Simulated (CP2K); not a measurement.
# CH2F2NP (SMILES FC(F)=NP) at GFN2-xTB

What is the vertical ionisation energy of CH2F2NP at GFN2-xTB? 

The calculation is run with CP2K 2026.2.

2 further runs of the same task are left out: 2 set aside as unsound or not needed.

### 1 The structure to begin with

The species is CH2F2NP (7 atoms), meant as a singlet with charge 0. SMILES: `FC(F)=NP`. The coordinates come from a GFN2-xTB relaxation. This is one conformer, not always the lowest.

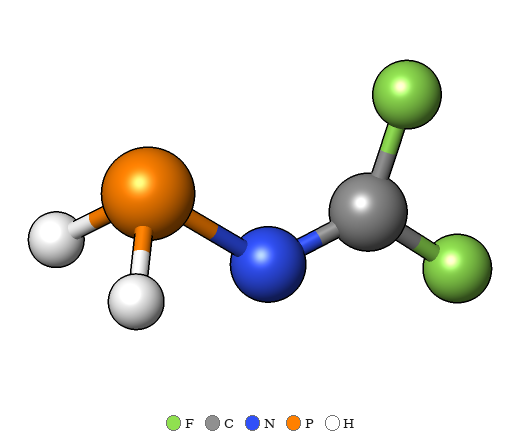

The structure, seen from a chosen angle (fluorine green, carbon grey, nitrogen blue, phosphorus orange, hydrogen white).

### 2 The energy at GFN2-xTB

Contents of calc.inp:

```
&GLOBAL
   PROJECT_NAME calc
   RUN_TYPE ENERGY
   PRINT_LEVEL MEDIUM
&END

&FORCE_EVAL
   METHOD Quickstep
   &DFT
      CHARGE 0
      MULTIPLICITY 1
      &QS
         METHOD XTB
         EPS_DEFAULT 1.0E-10
         &XTB
            GFN_TYPE TBLITE
            &TBLITE
               METHOD GFN2
            &END
            CHECK_ATOMIC_CHARGES F
         &END
      &END
      &POISSON
         PERIODIC NONE
         POISSON_SOLVER ANALYTIC
      &END
      &SCF
         SCF_GUESS ATOMIC
         EPS_SCF 1.0E-07
         MAX_SCF 150
         ADDED_MOS 4
         &DIAGONALIZATION
            ALGORITHM STANDARD
         &END
         &MIXING
            METHOD DIRECT_P_MIXING
            ALPHA 0.4
         &END
      &END
      &PRINT
         &MOMENTS
            PERIODIC F
            REFERENCE COM
            MAX_MOMENT 1
         &END
         &MO ON
            ENERGIES T
            OCCUPATION_NUMBERS T
            NDIGITS 6
            &EACH
               QS_SCF 0
            &END
            ADD_LAST NUMERIC
         &END
         &HIRSHFELD OFF
         &END
      &END
   &END
   &SUBSYS
      &CELL
         ABC [angstrom] 18.6 20.1 19
         PERIODIC NONE
      &END
      &COORD
         F     10.605070     8.826830    10.075830
         C      9.297110     8.985240    10.261270
         F      8.868880     7.995980    11.006960
         N      8.561940     9.875710     9.840020
         P      9.082260    11.198400     8.854580
         H      8.357130    12.104020     9.635130
         H      7.994930    11.020530     7.993040
      &END
   &END
&END
```

Launch:

```console
$ OMP_NUM_THREADS=1 cp2k.psmp -i calc.inp -o calc.out
```

What it wrote:

```text
CP2K| version string:                                       CP2K version 2026.2
[...]
 GLOBAL| Method name                                                        CP2K
[...]
 GLOBAL| Run type                                                         ENERGY
[...]
                             - Atoms:                                          7
[...]
                             - Spherical basis functions:                     27
[...]
 Number of electrons:                                                         30
[...]
  *** SCF run converged in    16 steps ***
[...]
  Fermi energy:                                                -0.31602527244038
[...]
 TB_DIPOLE| Moment [Debye]         -0.61239872       1.75178705      -1.01865772
 TB_DIPOLE| Derivative [a.u.]       0.00000000       0.00000000       0.00000000
[...]
 ENERGY| Total FORCE_EVAL ( QS ) energy [hartree]            -18.061298868352434
[...]
```

Wall time 0.24 s (1 thread of Arm Neoverse V2, shared host).

### 3 The doublet cation at the same level

Contents of mol.inp:

```
&GLOBAL
 PROJECT_NAME mol
 RUN_TYPE ENERGY
 PRINT_LEVEL MEDIUM
&END GLOBAL

&FORCE_EVAL
 METHOD QS
 &DFT
  CHARGE 1
  MULTIPLICITY 2
  SPIN_POLARIZED T
  &QS
   METHOD XTB
   EPS_DEFAULT 1.0E-10
   &XTB
    GFN_TYPE TBLITE
    &TBLITE
     METHOD GFN2
    &END TBLITE
    CHECK_ATOMIC_CHARGES F
   &END XTB
  &END QS
  &POISSON
   PERIODIC NONE
   POISSON_SOLVER ANALYTIC
  &END POISSON
  &SCF
   SCF_GUESS ATOMIC
   EPS_SCF 1.0E-07
   MAX_SCF 150
   ADDED_MOS 2
   &DIAGONALIZATION
    ALGORITHM STANDARD
   &END DIAGONALIZATION
   &MIXING
    METHOD DIRECT_P_MIXING
    ALPHA 0.4
   &END MIXING
  &END SCF
  &PRINT
   &MOMENTS
    PERIODIC F
    REFERENCE COM
    MAX_MOMENT 1
   &END MOMENTS
   &MO ON
    ENERGIES T
    OCCUPATION_NUMBERS T
    NDIGITS 6
    &EACH
     QS_SCF 0
    &END EACH
    ADD_LAST NUMERIC
   &END MO
   &HIRSHFELD OFF
   &END HIRSHFELD
  &END PRINT
 &END DFT
 &SUBSYS
  &CELL
   ABC [angstrom] 18.6 20.1 19
   PERIODIC NONE
  &END CELL
  &COORD
   F     10.605070     8.826830    10.075830
   C      9.297110     8.985240    10.261270
   F      8.868880     7.995980    11.006960
   N      8.561940     9.875710     9.840020
   P      9.082260    11.198400     8.854580
   H      8.357130    12.104020     9.635130
   H      7.994930    11.020530     7.993040
  &END COORD
 &END SUBSYS
&END FORCE_EVAL
```

Launch:

```console
$ OMP_NUM_THREADS=1 cp2k.psmp -i mol.inp -o mol.out
```

What it wrote:

```text
CP2K| version string:                                       CP2K version 2026.2
[...]
 GLOBAL| Method name                                                        CP2K
[...]
 GLOBAL| Run type                                                         ENERGY
[...]
                             - Atoms:                                          7
[...]
                             - Spherical basis functions:                     27
[...]
 Number of electrons:                                                         15
[...]
  *** SCF run converged in    17 steps ***
[...]
  Fermi energy:                                                -0.65508417404763
[...]
 TB_DIPOLE| Moment [Debye]         -2.08827633       6.75738493      -3.98326659
 TB_DIPOLE| Derivative [a.u.]       0.00000000       0.00000000       0.00000000
[...]
 ENERGY| Total FORCE_EVAL ( QS ) energy [hartree]            -17.529763726249467
[...]
```

Wall time 0.26 s (1 thread of Arm Neoverse V2, shared host).

### 4 Summary of results

At GFN2-xTB:

```
                                                  quantity         value
                             singlet CH2F2NP: total energy  -18.06130 Eh
singlet CH2F2NP: dipole moment (from atomic charges alone)        2.12 D
                              singlet CH2F2NP: HOMO energy     -11.33 eV
                              singlet CH2F2NP: LUMO energy      -7.70 eV
                            singlet CH2F2NP: HOMO–LUMO gap       3.62 eV
                              doublet cation: total energy  -17.52976 Eh
        doublet cation: HOMO energy (highest over α and β)     -18.03 eV
         doublet cation: LUMO energy (lowest over α and β)     -17.62 eV
        vertical ionisation energy (to the doublet cation)     14.464 eV
```

What this shows: Removing an electron at fixed nuclei costs 14.46 eV (1396 kJ/mol). No empirical shift is applied, and without it xTB methods put this difference several eV too high. The dipole (singlet CH2F2NP) comes from point charges on the atoms alone, without atomic dipoles, so it is partial.
